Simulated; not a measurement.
# C2H4FNO: shift of H7 from C1 to N4

Aim: the minimum-energy path and barrier of the shift of H7 from C1 to N4. The ends are relaxed first, then joined by a nudged elastic band. SMILES of the start: COC(=N)F.

Program: an electronic-structure code. Level of theory: RKS B3LYP-D4/def2-SVP. These are calculated values, not measurements.

1 further run of the same task is left out (it didn't finish).

### Step 1. The starting structure

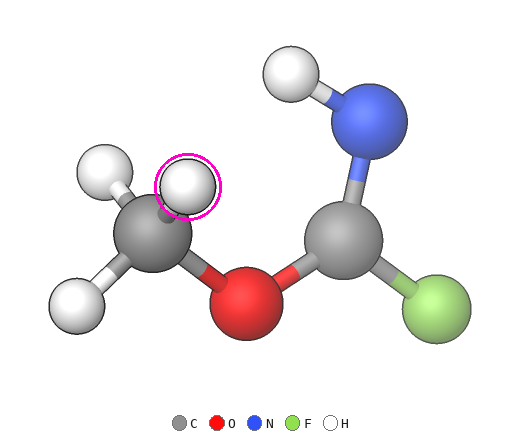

The starting structure, seen from a free direction (carbon grey, oxygen red, nitrogen blue, fluorine green, hydrogen white). Ringed: H7.

Structure file:

```xyz
9

C    -0.8326   -0.2081   -0.7537
O     0.2154    0.7192   -0.5426
C     0.9985    0.5352    0.5111
N     0.9834   -0.3921    1.3941
F     2.0458    1.3842    0.6672
H    -1.4003    0.1812   -1.6714
H    -0.4954   -1.1822   -0.9204
H    -1.5448   -0.1005    0.0654
H     0.1185   -0.9833    1.2332
```

### Step 2. Relaxing end A

input.yaml

```yaml
crystal:
  periodic: [false, false, false]
  atoms:
    - { symbol: C, position_ang: [-0.8326, -0.2081, -0.7537] }
    - { symbol: O, position_ang: [0.2154, 0.7192, -0.5426] }
    - { symbol: C, position_ang: [0.9985, 0.5352, 0.5111] }
    - { symbol: "N", position_ang: [0.9834, -0.3921, 1.3941] }
    - { symbol: F, position_ang: [2.0458, 1.3842, 0.6672] }
    - { symbol: H, position_ang: [-1.4003, 0.1812, -1.6714] }
    - { symbol: H, position_ang: [-0.4954, -1.1822, -0.9204] }
    - { symbol: H, position_ang: [-1.5448, -0.1005, 0.0654] }
    - { symbol: H, position_ang: [0.1185, -0.9833, 1.2332] }
basis:
  gaussian: { orbitals: def2-SVP }
hamiltonian:
  xc: b3lyp
  dispersion: d4
relax:
  f_tol: 0.02
  max_steps: 50
output:
  orbitals: {}
```

Run with:

```console
$ dft run input.yaml --threads 2 --pin off --max-ram 3072MiB --backend cpu --events-out ev --progress --plain --runs-dir out
```

Output, shortened:

```text
Warning: RAYON_NUM_THREADS=2 ignored (pool sized by the plan → 2); use --threads N
[...]
Functional definition: B3LYP
[...]
997 factors; integrals over basis functions are off by at most 2.7e-4 eV
[...]
mean field -8385.69287875 eV, -308.1685292675 hartree, gradient 1.8e-5 eV, S^2 0.000000; 0 other end points of the search recorded, 0 dependent functions left out
[...]
reference -8385.69307273 eV, -308.1685363958 hartree; 20, 20 occupied and 70, 70 virtual orbitals, 997 factors
relax step   1: F+E_penalty+E_count = -8385.91252007 eV  Δ(F+E_penalty+E_count) = +0.000e0 eV  max|allowed force component| = 3.198e0 eV/Å  Δτ_max = 0.0000 Å  (28 SCF iters, accepted)
[...]
Atom 1 at     0.246985     0.728145    -0.537403 Å, force     0.001324     0.002441    -0.002153 eV/Å
Atom 2 at     1.008421     0.484933     0.536191 Å, force    -0.003559    -0.002799    -0.000864 eV/Å
Atom 3 at     0.953564    -0.396803     1.428106 Å, force     0.002619     0.001968     0.001281 eV/Å
Atom 4 at     1.960737     1.402796     0.561492 Å, force     0.001313     0.001313     0.000848 eV/Å
Atom 5 at    -1.340215     0.215559    -1.682733 Å, force     0.000006    -0.000264     0.000646 eV/Å
Atom 6 at    -0.506497    -1.180225    -0.922990 Å, force     0.000670     0.001665     0.000296 eV/Å
Atom 7 at    -1.565934    -0.112771     0.067027 Å, force     0.002298     0.001424    -0.000091 eV/Å
Atom 8 at     0.179019    -1.046253     1.303535 Å, force    -0.001660    -0.003144     0.000934 eV/Å
Dipole moment:    -0.655670    -0.296628    -0.379929 e Å
```

It took 12 s on 2 threads of Intel Xeon Platinum 8488C (Sapphire Rapids), shared host; peak memory 0.19 GiB.

The steps of the relaxation:

```tsv
step	energy from step 1 (eV)	largest force component (eV/Å)
1	0.0000	3.1982
2	-0.3323	2.0079
3	-0.3971	0.9528
4	-0.4054	0.8333
5	-0.4296	0.0663
6	-0.4299	0.0243
7	-0.4300	0.0036
```

Step 1 is the start.

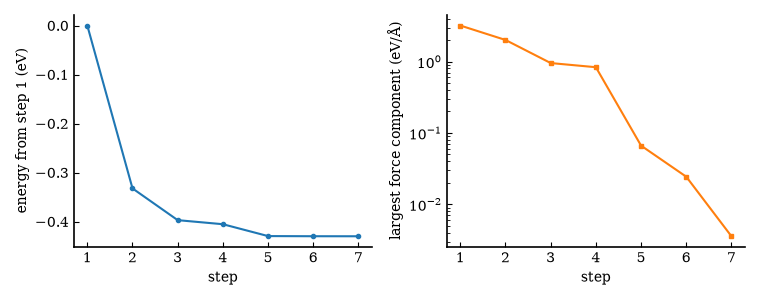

Energy and largest force along the relaxation.

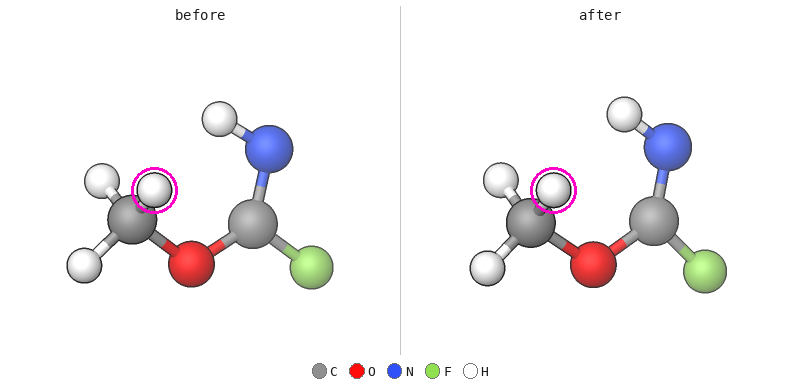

Before and after, at one scale.

After: Bond lengths: C1–O2 1.417 Å, O2–C3 1.338 Å, C3–N4 1.255 Å, C3–F5 1.323 Å, C1–H6 1.097 Å, C1–H7 1.104 Å, C1–H8 1.104 Å, N4–H9 1.018 Å. Angles: C1–O2–C3 117.4°, O2–C1–H6 106.5°, O2–C1–H7 111.2°, O2–C1–H8 111.2°, H6–C1–H7 109.3°, H6–C1–H8 109.3°, H7–C1–H8 109.3°, O2–C3–N4 132.3°, O2–C3–F5 107.4°, N4–C3–F5 120.3°, C3–N4–H9 113.2°.

### Step 3. End point B

The second end starts from a geometry with the move made by hand.

Edit input.yaml of step 2 so:

```diff
@@ -9,3 +9,3 @@
     - { symbol: H, position_ang: [-1.4003, 0.1812, -1.6714] }
-    - { symbol: H, position_ang: [-0.4954, -1.1822, -0.9204] }
+    - { symbol: H, position_ang: [1.72507, -0.87992, 1.93591] }
     - { symbol: H, position_ang: [-1.5448, -0.1005, 0.0654] }
@@ -20,3 +20 @@
   max_steps: 50
-output:
-  orbitals: {}
```

Run with:

```console
$ dft run input.yaml --threads 2 --pin off --max-ram 3072MiB --backend cpu --events-out ev --progress --plain --runs-dir out
```

Output, shortened:

```text
Warning: RAYON_NUM_THREADS=2 ignored (pool sized by the plan → 2); use --threads N
[...]
[... 1 set-up line as earlier in the session ...]
[...]
996 factors; integrals over basis functions are off by at most 2.9e-4 eV
[...]
mean field -8382.84145814 eV, -308.0637414926 hartree, gradient 4.6e-5 eV, S^2 0.000000; 0 other end points of the search recorded, 0 dependent functions left out
[...]
reference -8382.84165036 eV, -308.0637485565 hartree; 20, 20 occupied and 70, 70 virtual orbitals, 996 factors
[...]
relax step  12: F+E_penalty+E_count = -8386.47383823 eV  Δ(F+E_penalty+E_count) = -3.673e-2 eV  max|allowed force component| = 4.068e-1 eV/Å  Δτ_max = 0.0900 Å  (30 SCF iters, accepted)
[...]
996 factors; integrals over basis functions are off by at most 1.0e-3 eV
[...]
mean field -8386.27107041 eV, -308.1897774190 hartree, gradient 6.6e-6 eV, S^2 0.000000; 0 other end points of the search recorded, 0 dependent functions left out
[...]
reference -8386.27127099 eV, -308.1897847899 hartree; 20, 20 occupied and 70, 70 virtual orbitals, 996 factors
```

### Step 4. More of the same log: end point B relaxed

The log, continued, shortened:

```text
relax step  13: F+E_penalty+E_count = -8386.48743809 eV  Δ(F+E_penalty+E_count) = -1.360e-2 eV  max|allowed force component| = 1.508e-1 eV/Å  Δτ_max = 0.1000 Å  (29 SCF iters, accepted)
[...]
relax step  19: F+E_penalty+E_count = -8386.53052949 eV  Δ(F+E_penalty+E_count) = -1.449e-3 eV  max|allowed force component| = 4.495e-2 eV/Å  Δτ_max = 0.0271 Å  (29 SCF iters, accepted)
[...]
Atom 5 at    -1.346315     0.044034    -1.348986 Å, force     0.002162     0.001408     0.001045 eV/Å
Atom 6 at     1.742302    -0.278047     2.274628 Å, force     0.001031     0.001227     0.001569 eV/Å
Atom 7 at    -1.439406     0.003471     0.454835 Å, force    -0.000581    -0.001190     0.000081 eV/Å
Atom 8 at    -0.547530    -1.277900    -0.411418 Å, force    -0.001767    -0.000706    -0.000286 eV/Å
Dipole moment:    -0.175977    -0.098061    -0.036104 e Å
```

Run time: 32 s. Hardware: 2 threads of Intel Xeon Platinum 8488C (Sapphire Rapids), shared host; peak memory 0.27 GiB.

Relaxation path:

```tsv
step	energy from step 1 (eV)	largest force component (eV/Å)
1	0.0000	4.1546
2	-0.5881	1.9539
3	-0.8390	1.2470
4	-0.9031	0.8574
5	-1.0238	1.3790
6	-1.3117	1.6960
7	-2.0203	2.3694
8	-2.7863	2.0002
9	-3.0546	3.7764
10	-3.3756	0.9867
11x	-3.2883	1.5155
12	-3.4124	0.4068
13	-3.4260	0.1508
14	-3.4268	0.6019
15	-3.4554	0.4456
16	-3.4670	0.1444
17x	-3.4644	0.2581
18	-3.4676	0.3236
19	-3.4691	0.0449
20	-3.4692	0.0081
```

Step 1 is the start. 2 steps were tried and not accepted (marked x).

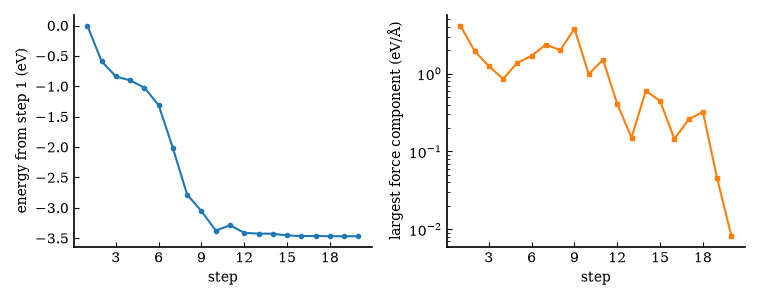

How energy and force went from step to step.

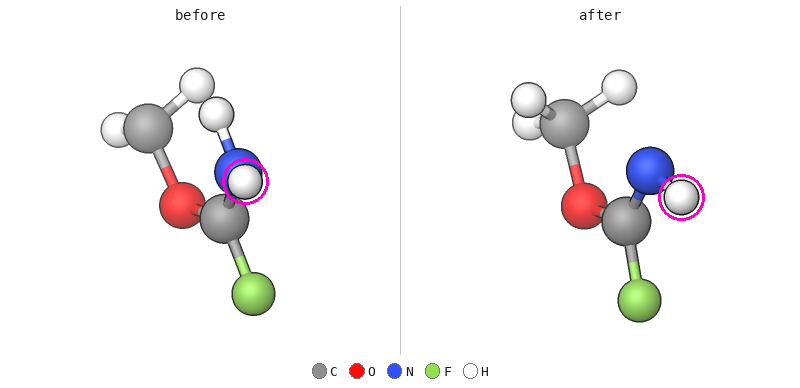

Before and after, at one scale.

After: Bond lengths: C1–O2 1.426 Å, O2–C3 1.322 Å, C3–N4 1.257 Å, C3–F5 1.336 Å, C1–H6 1.097 Å, N4–H7 1.020 Å, C1–H8 1.100 Å, C1–H9 1.100 Å. Angles: C1–O2–C3 116.2°, O2–C1–H6 106.1°, O2–C1–H8 110.6°, O2–C1–H9 110.6°, H6–C1–H8 110.6°, H6–C1–H9 110.6°, H8–C1–H9 108.4°, O2–C3–N4 126.2°, O2–C3–F5 108.4°, N4–C3–F5 125.4°, C3–N4–H7 111.7°.

Pairs that crossed the distance rule for bonds on the way: came closer C1–H9; moved apart N4–H9.

(Part 1 of 3 ends here.)
